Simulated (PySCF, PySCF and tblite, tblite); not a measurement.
# C6H12O: a path driven as ring inversion, and NMR exchange

How fast is ring inversion in C6H12O (`COC1CCCC1`), and when do the exchanging lines merge?

Programs: PySCF 2.14.0 with density-fitted response routines of our own, and tblite 0.8.0. All values are computed, except where a source is named. Atoms count from 0 throughout.

## 1. The starting structure

19 atoms, charge 0, multiplicity 1; geometry from: force field or distance geometry start.

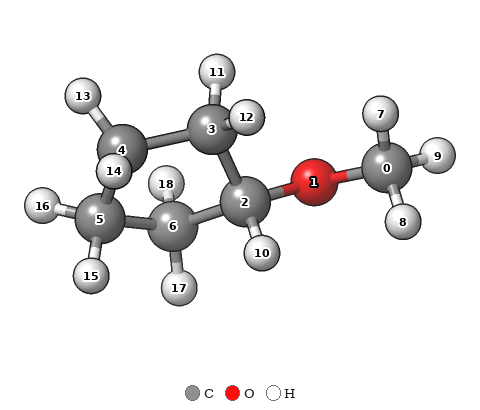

The starting geometry (carbon grey, oxygen red, hydrogen white), atoms numbered.

## 2. GFN2-xTB relaxation, start minimum

What the job is given:

```
{"job": {"xc": "GFN2-xTB", "basis": "xTB", "kind": "relax"}, "charge": 0, "multiplicity": 1}
C     -2.714900    -0.329000    -0.055500
O     -1.519600    -0.783700    -0.651600
C     -0.404800     0.070000    -0.389200
C      0.093900     0.007300     1.035300
C      1.558100     0.420900     0.974300
C      1.961000     0.292200    -0.503600
C      0.798000    -0.392800    -1.191600
H     -2.642700    -0.314800     1.040700
H     -2.968400     0.670400    -0.421600
H     -3.530300    -1.012800    -0.335600
H     -0.665900     1.104000    -0.673700
H      0.007500    -1.026600     1.432600
H     -0.484600     0.644400     1.728400
H      2.182900    -0.210400     1.608800
H      1.683100     1.466200     1.305500
H      2.117200     1.291200    -0.917800
H      2.899700    -0.263200    -0.619200
H      0.720500    -0.140300    -2.248100
H      0.899700    -1.483700    -1.125500
```

On the command line:

```console
> OMP_NUM_THREADS=1 python ens_run.py task.json out
```

The driver reads the study from task.json and runs its stages one after another.

The log of the run:

```text
step      E/eV     max force
  0    -626.79729    1.429
  1    -626.83870    0.252
  2    -626.84300    0.205
  3    -626.84775    0.133
  4    -626.84959    0.099
  5    -626.85112    0.083
  6    -626.85165    0.073
  7    -626.85208    0.071
  8    -626.85245    0.049
  9    -626.85274    0.033
 10    -626.85294    0.037
 11    -626.85314    0.038
 12    -626.85341    0.041
 13    -626.85375    0.046
 14    -626.85403    0.035
 15    -626.85424    0.033
 16    -626.85444    0.034
 17    -626.85466    0.038
 18    -626.85487    0.035
 19    -626.85501    0.025
 20    -626.85512    0.023
 21    -626.85523    0.025
 22    -626.85534    0.024
 23    -626.85545    0.022
 24    -626.85554    0.021
 25    -626.85560    0.019
 26    -626.85565    0.017
 27    -626.85569    0.015
 28    -626.85573    0.014
 29    -626.85577    0.015
 30    -626.85581    0.019
 31    -626.85586    0.017
 32    -626.85590    0.017
 33    -626.85594    0.015
 34    -626.85596    0.013
 35    -626.85598    0.012
 36    -626.85600    0.012
 37    -626.85604    0.014
 38    -626.85608    0.016
 39    -626.85612    0.016
 40    -626.85614    0.010
 41    -626.85615    0.007
 42    -626.85615    0.006
 43    -626.85616    0.006
 44    -626.85617    0.007
 45    -626.85617    0.008
 46    -626.85618    0.007
 47    -626.85619    0.008
 48    -626.85620    0.008
 49    -626.85621    0.007
 50    -626.85622    0.008
 51    -626.85624    0.011
 52    -626.85625    0.013
 53    -626.85628    0.013
 54    -626.85631    0.015
 55    -626.85635    0.020
 56    -626.85643    0.027
 57    -626.85654    0.036
 58    -626.85671    0.037
 59    -626.85694    0.043
 60    -626.85726    0.047
 61    -626.85764    0.052
 62    -626.85808    0.056
 63    -626.85829    0.072
 64    -626.85864    0.085
 65    -626.85912    0.048
 66    -626.85945    0.031
 67    -626.85969    0.038
 68    -626.85986    0.033
 69    -626.85999    0.024
 70    -626.86009    0.027
 71    -626.86018    0.024
 72    -626.86026    0.023
 73    -626.86035    0.018
 74    -626.86045    0.017
 75    -626.86049    0.017
 76    -626.86057    0.017
 77    -626.86064    0.020
 78    -626.86075    0.026
 79    -626.86091    0.032
 80    -626.86114    0.040
 81    -626.86147    0.044
 82    -626.86190    0.046
 83    -626.86230    0.063
 84    -626.86287    0.084
 85    -626.86354    0.060
 86    -626.86510    0.065
 87    -626.86597    0.075
 88    -626.86706    0.096
 89    -626.86847    0.117
 90    -626.86838    0.145
 91    -626.87054    0.083
 92    -626.87079    0.071
 93    -626.87127    0.043
 94    -626.87165    0.053
 95    -626.87200    0.055
 96    -626.87237    0.049
 97    -626.87258    0.034
 98    -626.87283    0.043
 99    -626.87314    0.042
100    -626.87343    0.043
101    -626.87367    0.035
102    -626.87384    0.041
103    -626.87402    0.030
104    -626.87420    0.024
105    -626.87437    0.021
106    -626.87447    0.023
107    -626.87457    0.022
108    -626.87465    0.020
109    -626.87474    0.025
110    -626.87483    0.025
111    -626.87492    0.024
112    -626.87500    0.021
113    -626.87507    0.021
114    -626.87515    0.026
115    -626.87524    0.026
116    -626.87535    0.033
117    -626.87551    0.039
118    -626.87575    0.045
119    -626.87610    0.041
120    -626.87663    0.041
121    -626.87701    0.043
122    -626.87745    0.043
123    -626.87790    0.055
124    -626.87851    0.067
125    -626.87900    0.079
126    -626.87981    0.059
127    -626.88029    0.038
128    -626.88068    0.050
129    -626.88106    0.061
130    -626.88148    0.054
131    -626.88182    0.039
132    -626.88202    0.059
133    -626.88226    0.042
134    -626.88244    0.027
135    -626.88265    0.026
136    -626.88283    0.027
137    -626.88298    0.034
138    -626.88309    0.026
139    -626.88318    0.029
140    -626.88329    0.033
141    -626.88341    0.031
142    -626.88349    0.017
143    -626.88353    0.018
144    -626.88356    0.016
145    -626.88360    0.014
146    -626.88364    0.011
147    -626.88366    0.010
148    -626.88368    0.010
149    -626.88369    0.010
150    -626.88371    0.008
151    -626.88372    0.005
152    -626.88372    0.003
153    -626.88372    0.002
```

Gain 0.086 eV; displacement 0.64 Å root mean square.

## 3. Relaxed scan, ring torsion 3 driven

What the job is given:

```
{"job": {"xc": "GFN2-xTB", "basis": "xTB", "coordinate": [["t", [4, 5, 6, 2], 1.0]], "kind": "drive"}, "charge": 0, "multiplicity": 1}
C     -2.622014    -0.663470     0.000173
O     -1.310322    -0.926496    -0.418474
C     -0.451824     0.198890    -0.404542
C      0.092140     0.536773     1.002863
C      1.538924     0.046037     1.003641
C      1.991781     0.298449    -0.430539
C      0.784988    -0.142453    -1.255193
H     -2.664852    -0.326927     1.043043
H     -3.093837     0.101159    -0.631222
H     -3.169917    -1.599038    -0.096041
H     -0.997330     1.061061    -0.818811
H     -0.502377     0.055343     1.777819
H      0.059366     1.615191     1.162826
H      1.566969    -1.023586     1.213620
H      2.152533     0.563189     1.740176
H      2.180503     1.363440    -0.578241
H      2.894181    -0.251618    -0.692119
H      0.749586     0.327396    -2.236110
H      0.791700    -1.224090    -1.390329
```

The log of the run:

```text
point  coordinate     E/eV
  0     20.200     -626.87307
  1      6.900     -626.85519
  2     -6.500     -626.83372
  3    -20.000     -626.82311
  4    -33.300     -626.82408
```

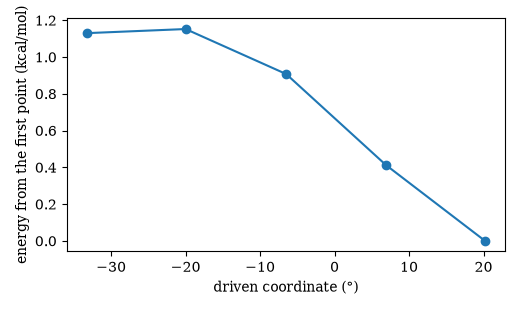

Energy along the scan.

## 4. Nudged elastic band, leg 1

Changed since step 3:

```diff
@@ -1,2 +1,2 @@
-{"job": {"xc": "GFN2-xTB", "basis": "xTB", "coordinate": [["t", [4, 5, 6, 2], 1.0]], "kind": "drive"}, "charge": 0, "multiplicity": 1}
+{"job": {"xc": "GFN2-xTB", "basis": "xTB", "kind": "neb"}, "charge": 0, "multiplicity": 1}
 C     -2.622014    -0.663470     0.000173
```

The log of the run:

```text
image   E - E0 / eV
  0       0.0000
  1       0.0100
  2       0.0356
  3       0.0605
  4       0.0522
  5       0.0174
  6      -0.0066
```

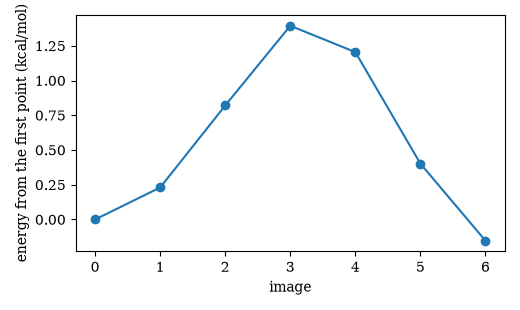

Energy along the band.

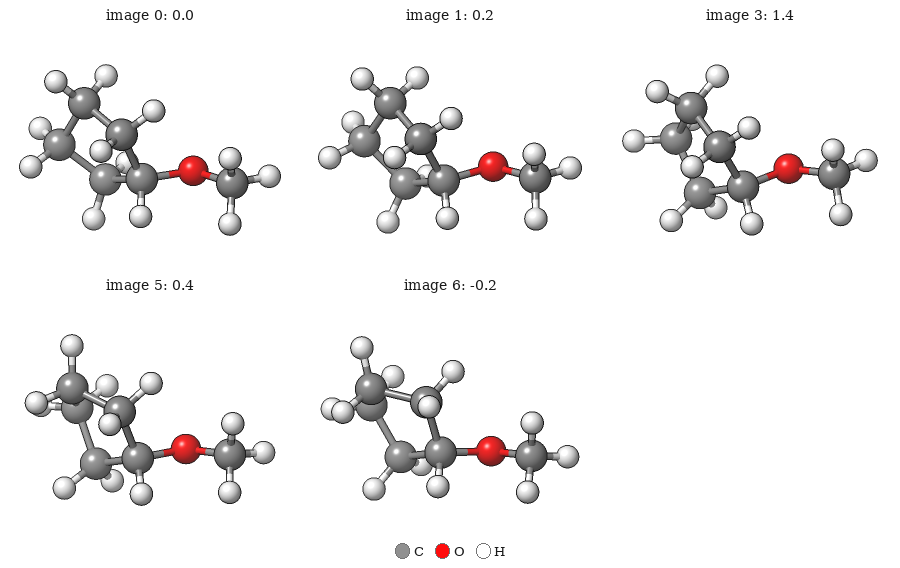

Images along the band, with energies in kcal/mol.

## 5. Saddle search, leg 1

What the job is given:

```
{"job": {"xc": "GFN2-xTB", "basis": "xTB", "kind": "saddle"}, "charge": 0, "multiplicity": 1}
C     -2.380444    -0.986360     0.085604
O     -1.060934    -0.954688    -0.384552
C     -0.499765     0.342540    -0.456624
C      0.039581     0.844566     0.888583
C      1.383026     0.127807     1.049988
C      1.881320    -0.165789    -0.377537
C      0.760374     0.285465    -1.322697
H     -2.464379    -0.629177     1.119118
H     -3.039827    -0.376327    -0.546707
H     -2.700594    -2.025858     0.041547
H     -1.250422     1.031664    -0.874970
H     -0.640382     0.633589     1.712753
H      0.181295     1.923984     0.826789
H      1.238070    -0.805754     1.591722
H      2.090207     0.736571     1.612287
H      2.808859     0.362849    -0.595204
H      2.067115    -1.231430    -0.498486
H      0.961386     1.283308    -1.712670
H      0.625515    -0.396960    -2.158943
```

The log of the run:

```text
step      E/eV     max force
  0    -626.82326   0.0168
  1    -626.82316   0.0735
  2    -626.82363   0.0162
  3    -626.82353   0.0358
  4    -626.82316   0.0648
  5    -626.82330   0.0517
  6    -626.82342   0.0014
lowest wavenumbers (cm-1): -72.8 81.8 125.3 202.3 286.5 359.7
```

Point group C1; 1 imaginary mode, 73i cm⁻¹, carried by C4, C5, H13, H14. Steps downhill from it reached both ends.

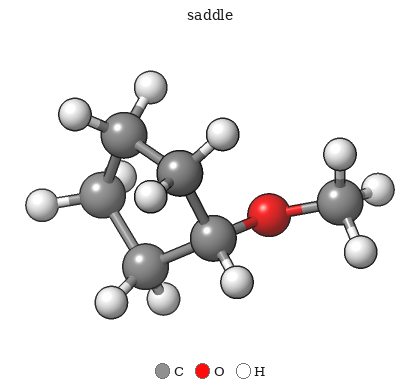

The saddle point.

## 6. Shieldings, start: PBE0/pcSseg-1

What the job is given:

```
{"job": {"kind": "nmr", "xc": "PBE0", "basis": "pcSseg-1", "pop": false}, "charge": 0, "multiplicity": 1}
C     -2.622014    -0.663470     0.000173
O     -1.310322    -0.926496    -0.418474
C     -0.451824     0.198890    -0.404542
C      0.092140     0.536773     1.002863
C      1.538924     0.046037     1.003641
C      1.991781     0.298449    -0.430539
C      0.784988    -0.142453    -1.255193
H     -2.664852    -0.326927     1.043043
H     -3.093837     0.101159    -0.631222
H     -3.169917    -1.599038    -0.096041
H     -0.997330     1.061061    -0.818811
H     -0.502377     0.055343     1.777819
H      0.059366     1.615191     1.162826
H      1.566969    -1.023586     1.213620
H      2.152533     0.563189     1.740176
H      2.180503     1.363440    -0.578241
H      2.894181    -0.251618    -0.692119
H      0.749586     0.327396    -2.236110
H      0.791700    -1.224090    -1.390329
```

The log of the run:

```text
coarse grid: 15048 points
cycle   1  E = -310.5357049948  dE =  8.044e-01  |g| = 5.978e-01  |ddm| = 3.681e+00
cycle   2  E = -310.4738859630  dE =  6.182e-02  |g| = 8.379e-01  |ddm| = 1.312e+00
cycle   3  E = -310.6109947777  dE = -1.371e-01  |g| = 8.199e-02  |ddm| = 8.434e-01
cycle   4  E = -310.6119835902  dE = -9.888e-04  |g| = 3.818e-02  |ddm| = 7.896e-02
cycle   5  E = -310.6123017259  dE = -3.181e-04  |g| = 6.134e-03  |ddm| = 3.371e-02
cycle   6  E = -310.6123089291  dE = -7.203e-06  |g| = 1.943e-03  |ddm| = 6.633e-03
final grid: 142920 points
cycle   7  E = -310.6668680291  dE = -3.521e-05  |g| = 1.300e-02  |ddm| = 3.084e-02
cycle   8  E = -310.6668335759  dE =  3.445e-05  |g| = 1.872e-02  |ddm| = 2.232e-02
cycle   9  E = -310.6669032810  dE = -6.971e-05  |g| = 1.331e-03  |ddm| = 1.345e-02
cycle  10  E = -310.6669036587  dE = -3.777e-07  |g| = 2.369e-04  |ddm| = 1.432e-03
cycle  11  E = -310.6669036690  dE = -1.030e-08  |g| = 6.922e-05  |ddm| = 2.504e-04
cycle  12  E = -310.6669036699  dE = -9.379e-10  |g| = 2.323e-05  |ddm| = 6.828e-05
converged SCF energy = -310.6669036699

GIAO shielding tensors (ppm)
atom      isotropic    diamagn.    paramagn.     s11        s22        s33       span
  0 C      127.052     243.606    -116.554     93.570    104.444    183.143     89.572
  1 O      285.484     397.542    -112.058    247.750    279.288    329.414     81.663
  2 C      100.504     246.326    -145.822     70.607     88.664    142.240     71.633
  3 C      153.299     248.418     -95.119    138.826    151.535    169.536     30.710
  4 C      158.058     247.655     -89.597    135.757    165.240    173.178     37.421
  5 C      157.077     249.105     -92.028    132.680    165.068    173.483     40.803
  6 C      148.362     246.987     -98.625    118.890    155.082    171.114     52.223
  7 H       28.329      29.749      -1.420     24.027     26.717     34.243     10.216
  8 H       28.599      28.848      -0.249     24.599     26.228     34.971     10.373
  9 H       27.969      28.190      -0.221     23.848     25.311     34.747     10.899
 10 H       28.011      32.983      -4.972     25.613     27.331     31.088      5.475
 11 H       29.819      31.721      -1.902     24.868     29.226     35.363     10.495
 12 H       30.416      31.808      -1.391     25.395     28.677     37.178     11.783
 13 H       30.181      30.843      -0.661     25.985     27.925     36.634     10.650
 14 H       30.063      29.672       0.391     25.158     27.360     37.671     12.512
 15 H       30.548      30.606      -0.058     25.991     28.092     37.561     11.570
 16 H       29.951      29.359       0.592     25.325     27.032     37.496     12.172
 17 H       29.462      30.312      -0.850     24.927     27.882     35.577     10.650
 18 H       30.131      31.070      -0.939     25.385     29.633     35.374      9.989
```

It took 18 s on 1 thread of Arm Neoverse V2, shared host; peak memory 0.83 GiB.

This run: HOMO -7.14 eV, LUMO 1.38 eV; dipole 1.16 D.

## 7. Shieldings, saddle of leg 1: PBE0/pcSseg-1

What the job is given:

```
{"job": {"kind": "nmr", "xc": "PBE0", "basis": "pcSseg-1", "pop": false}, "charge": 0, "multiplicity": 1}
C     -2.353423    -1.006118     0.087234
O     -1.050790    -0.940359    -0.423631
C     -0.500777     0.362166    -0.472683
C      0.024893     0.855377     0.881570
C      1.379198     0.156937     1.049760
C      1.851410    -0.208007    -0.370510
C      0.768533     0.308480    -1.323495
H     -2.401762    -0.720888     1.144989
H     -3.035771    -0.358096    -0.479387
H     -2.671852    -2.042107    -0.015257
H     -1.250916     1.052738    -0.890903
H     -0.658555     0.629094     1.698304
H      0.150397     1.937630     0.831676
H      1.260201    -0.746089     1.647180
H      2.091949     0.803773     1.560317
H      2.821027     0.232037    -0.600482
H      1.939657    -1.288740    -0.467731
H      1.004581     1.313998    -1.672352
H      0.632000    -0.341826    -2.184599
```

The log of the run:

```text
coarse grid: 15048 points
cycle   1  E = -310.5348491587  dE =  8.019e-01  |g| = 6.008e-01  |ddm| = 3.682e+00
cycle   2  E = -310.4668665167  dE =  6.798e-02  |g| = 8.558e-01  |ddm| = 1.337e+00
cycle   3  E = -310.6110605805  dE = -1.442e-01  |g| = 8.046e-02  |ddm| = 8.733e-01
cycle   4  E = -310.6120134600  dE = -9.529e-04  |g| = 3.705e-02  |ddm| = 7.730e-02
cycle   5  E = -310.6123106078  dE = -2.971e-04  |g| = 6.517e-03  |ddm| = 3.336e-02
cycle   6  E = -310.6123187489  dE = -8.141e-06  |g| = 1.919e-03  |ddm| = 6.848e-03
final grid: 142920 points
cycle   7  E = -310.6667740519  dE = -4.250e-05  |g| = 1.303e-02  |ddm| = 3.398e-02
cycle   8  E = -310.6667429079  dE =  3.114e-05  |g| = 1.823e-02  |ddm| = 2.267e-02
cycle   9  E = -310.6668103302  dE = -6.742e-05  |g| = 1.288e-03  |ddm| = 1.330e-02
cycle  10  E = -310.6668106755  dE = -3.453e-07  |g| = 2.965e-04  |ddm| = 1.469e-03
cycle  11  E = -310.6668106918  dE = -1.627e-08  |g| = 7.701e-05  |ddm| = 3.194e-04
cycle  12  E = -310.6668106929  dE = -1.129e-09  |g| = 2.585e-05  |ddm| = 7.592e-05
cycle  13  E = -310.6668106931  dE = -1.539e-10  |g| = 2.323e-06  |ddm| = 2.018e-05
converged SCF energy = -310.6668106931

GIAO shielding tensors (ppm)
atom      isotropic    diamagn.    paramagn.     s11        s22        s33       span
  0 C      128.500     243.508    -115.008     93.879    107.822    183.798     89.919
  1 O      297.066     398.578    -101.512    274.723    279.296    337.178     62.455
  2 C       98.697     245.754    -147.057     82.637     84.463    128.990     46.354
  3 C      156.247     248.747     -92.500    132.452    161.561    174.728     42.277
  4 C      162.422     246.831     -84.409    131.326    175.013    180.928     49.602
  5 C      162.077     246.708     -84.630    131.431    174.875    179.926     48.496
  6 C      148.945     247.406     -98.461    125.003    148.283    173.548     48.544
  7 H       28.263      29.970      -1.707     23.634     26.655     34.499     10.865
  8 H       28.711      28.872      -0.161     24.671     26.153     35.308     10.637
  9 H       27.948      28.481      -0.533     23.745     25.305     34.796     11.051
 10 H       28.040      32.677      -4.637     24.855     27.418     31.846      6.991
 11 H       29.582      31.774      -2.192     24.805     28.655     35.286     10.481
 12 H       30.614      31.712      -1.097     25.629     28.199     38.015     12.386
 13 H       29.861      30.483      -0.622     25.212     27.630     36.739     11.527
 14 H       30.019      29.606       0.413     24.658     28.026     37.372     12.714
 15 H       30.043      29.268       0.776     24.840     27.876     37.415     12.575
 16 H       29.751      30.154      -0.404     25.266     27.326     36.659     11.392
 17 H       30.221      30.858      -0.637     25.407     28.074     37.181     11.775
 18 H       29.829      30.530      -0.701     25.650     27.736     36.100     10.450
```

It took 24 s on 1 thread of Arm Neoverse V2, shared host; peak memory 0.84 GiB.

This run: HOMO -7.19 eV, LUMO 1.31 eV; dipole 1.18 D.

The fields below are evaluated on a grid from the run's orbitals.

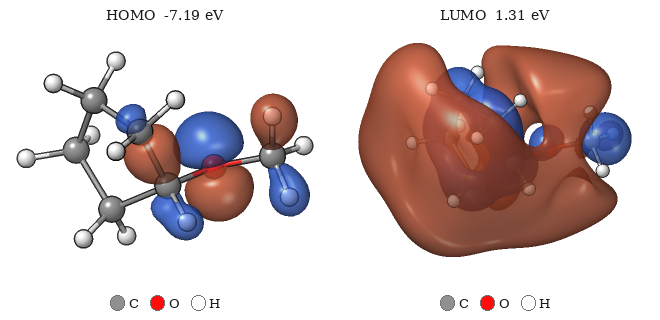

Frontier orbitals at PBE0/pcSseg-1; each surface holds 70 % of the orbital's density, blue and red mark the sign.

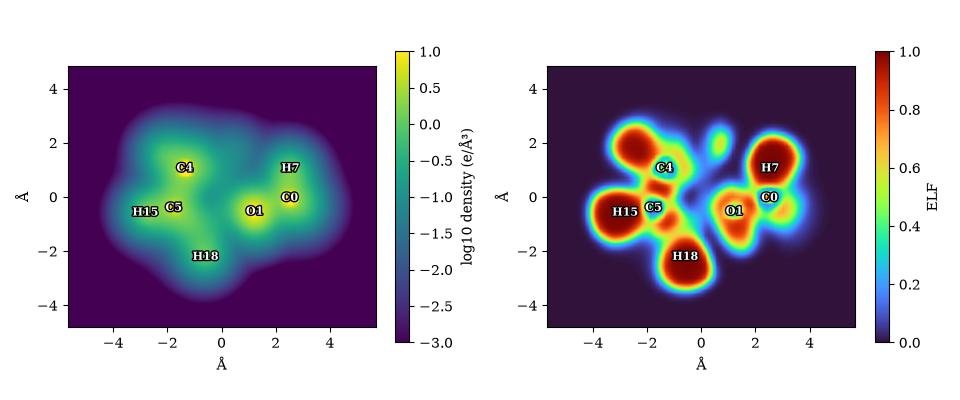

Density (left) and ELF (right) in a plane through or near 7 of the atoms.

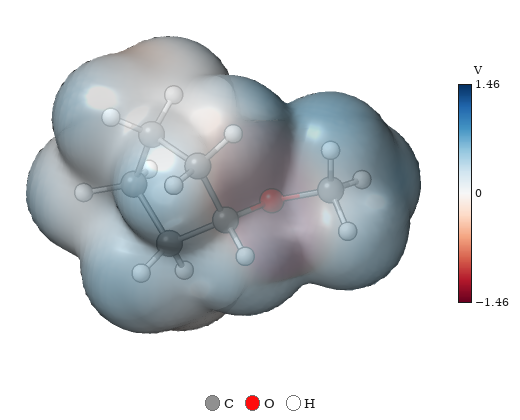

Electrostatic potential on the surface of density 0.002 e/bohr³; red is low, blue high. It runs from -1.46 V near O1 to 0.62 V near H9.

## 8. Shieldings, end: PBE0/pcSseg-1

What the job is given:

```
{"job": {"kind": "nmr", "xc": "PBE0", "basis": "pcSseg-1", "pop": false}, "charge": 0, "multiplicity": 1}
C     -2.596249    -0.698692    -0.113060
O     -1.312021    -0.849481    -0.655609
C     -0.449270     0.244737    -0.414019
C      0.037994     0.320631     1.050097
C      1.536857     0.593311     0.955285
C      1.952642    -0.206832    -0.275045
C      0.820493     0.060880    -1.266678
H     -2.577237    -0.650878     0.982059
H     -3.082398     0.209310    -0.493976
H     -3.167685    -1.571377    -0.424091
H     -0.974500     1.172739    -0.692603
H     -0.129230    -0.652784     1.514747
H     -0.489878     1.078857     1.627415
H      2.070322     0.293755     1.856432
H      1.713720     1.656916     0.785184
H      2.924296     0.092070    -0.665373
H      1.988353    -1.268142    -0.027551
H      1.021103     0.967972    -1.836284
H      0.672131    -0.761562    -1.963226
```

The log of the run:

```text
coarse grid: 15048 points
cycle   1  E = -310.5363248815  dE =  8.046e-01  |g| = 5.972e-01  |ddm| = 3.689e+00
cycle   2  E = -310.4761573949  dE =  6.017e-02  |g| = 8.333e-01  |ddm| = 1.279e+00
cycle   3  E = -310.6113575153  dE = -1.352e-01  |g| = 8.114e-02  |ddm| = 8.154e-01
cycle   4  E = -310.6123249172  dE = -9.674e-04  |g| = 3.788e-02  |ddm| = 7.636e-02
cycle   5  E = -310.6126384886  dE = -3.136e-04  |g| = 6.146e-03  |ddm| = 3.322e-02
cycle   6  E = -310.6126458032  dE = -7.315e-06  |g| = 1.884e-03  |ddm| = 6.667e-03
final grid: 142920 points
cycle   7  E = -310.6665249749  dE = -3.844e-05  |g| = 1.243e-02  |ddm| = 3.271e-02
cycle   8  E = -310.6664943364  dE =  3.064e-05  |g| = 1.773e-02  |ddm| = 2.120e-02
cycle   9  E = -310.6665577267  dE = -6.339e-05  |g| = 1.296e-03  |ddm| = 1.260e-02
cycle  10  E = -310.6665580799  dE = -3.531e-07  |g| = 2.422e-04  |ddm| = 1.377e-03
cycle  11  E = -310.6665580905  dE = -1.066e-08  |g| = 6.869e-05  |ddm| = 2.531e-04
cycle  12  E = -310.6665580915  dE = -9.214e-10  |g| = 2.275e-05  |ddm| = 6.656e-05
converged SCF energy = -310.6665580915

GIAO shielding tensors (ppm)
atom      isotropic    diamagn.    paramagn.     s11        s22        s33       span
  0 C      128.025     243.973    -115.948     94.826    106.379    182.872     88.046
  1 O      278.452     397.441    -118.989    236.795    261.806    336.757     99.962
  2 C      100.773     246.579    -145.806     69.058     90.650    142.611     73.553
  3 C      150.005     249.505     -99.500    131.702    150.142    168.172     36.470
  4 C      155.902     248.153     -92.250    129.113    165.114    173.480     44.367
  5 C      158.131     247.995     -89.864    137.183    164.691    172.519     35.335
  6 C      148.749     247.050     -98.301    118.245    156.580    171.423     53.178
  7 H       28.379      29.776      -1.397     24.111     26.760     34.264     10.153
  8 H       28.664      28.933      -0.269     24.933     26.185     34.874      9.941
  9 H       28.018      28.192      -0.174     23.835     25.491     34.729     10.895
 10 H       27.938      32.902      -4.964     25.564     27.361     30.890      5.325
 11 H       30.333      32.106      -1.773     25.522     30.029     35.447      9.924
 12 H       29.595      31.572      -1.977     24.877     28.711     35.197     10.320
 13 H       29.824      29.594       0.231     25.018     27.067     37.388     12.370
 14 H       30.408      30.720      -0.313     25.883     28.065     37.275     11.393
 15 H       30.112      29.322       0.790     25.398     27.272     37.667     12.269
 16 H       30.126      30.683      -0.557     26.090     27.807     36.482     10.392
 17 H       29.829      30.704      -0.875     24.819     28.427     36.240     11.421
 18 H       29.820      30.520      -0.700     25.394     28.625     35.441     10.047
```

It took 17 s on 1 thread of Arm Neoverse V2, shared host; peak memory 0.84 GiB.

Key values: HOMO -7.11 eV, LUMO 1.40 eV; dipole 1.19 D.

(Part 1 of 2 ends here.)
